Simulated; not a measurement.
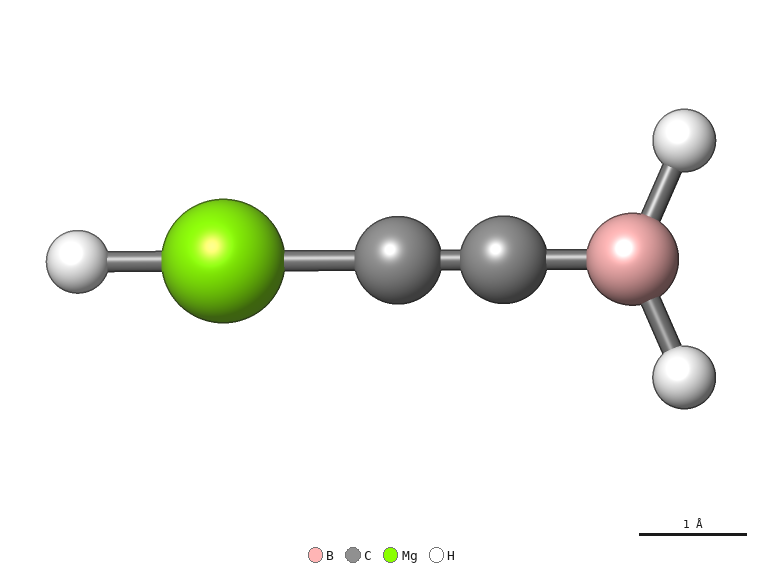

The picture shows the input geometry.

Input file:

```yaml
crystal:
  periodic: [false, false, false]
  atoms:
    - {symbol: B, position_ang: [0.214519, 0.611579, 1.511768]}
    - {symbol: C, position_ang: [0.056271, 0.161873, 0.398034]}
    - {symbol: C, position_ang: [-0.073320, -0.207304, -0.515985]}
    - {symbol: Mg, position_ang: [-0.287681, -0.819743, -2.027240]}
    - {symbol: H, position_ang: [-0.776437, 1.157536, 1.961701]}
    - {symbol: H, position_ang: [1.332823, 0.427109, 1.957217]}
    - {symbol: H, position_ang: [-0.466175, -1.331051, -3.285495]}
basis:
  gaussian: {orbitals: def2-SVP}
hamiltonian: {xc: pbe, dispersion: d4}
relax: {f_tol: 0.03, max_steps: 250}
```

Command:

```sh
dft run in.yaml --threads 2 --pin off --events-out ev --progress --plain --max-ram 4352MiB
```

Output (its end):

```
823 factors; their error is unknown
mean field -8229.59573319 eV, -302.4320649743 hartree, gradient 1.4e-5 eV, S^2 0.000000; 1 other end points of the search recorded, 0 dependent functions left out
the calculation of the forces begins
reference -8229.59578463 eV, -302.4320668647 hartree; 16, 16 occupied and 59, 59 virtual orbitals, 823 factors
Total energy: -8229.70528176 eV, -302.4360908102 hartree
Atom 0 at     0.267033     0.761307     1.880955 Å, force     0.000037     0.000102     0.007154 eV/Å
Atom 1 at     0.070935     0.203211     0.500117 Å, force    -0.000250    -0.000570    -0.004042 eV/Å
Atom 2 at    -0.092394    -0.261857    -0.649954 Å, force     0.000005    -0.000593    -0.000064 eV/Å
Atom 3 at    -0.359693    -1.025426    -2.534387 Å, force    -0.000023     0.000071     0.000001 eV/Å
Atom 4 at    -0.644551     1.333649     2.450357 Å, force     0.002583    -0.000610    -0.001928 eV/Å
Atom 5 at     1.339473     0.646618     2.446201 Å, force    -0.002448     0.001157    -0.001862 eV/Å
Atom 6 at    -0.580803    -1.657502    -4.093289 Å, force     0.000096     0.000442     0.000741 eV/Å
Dipole moment:    -0.040569    -0.115664    -0.286284 e Å
```

Run time: the run behind this (7 atoms in its input) needed 21 s of wall time on 2 threads of Intel Xeon at 2.5 GHz. The host was shared, so the time is rough. The program was a development build.
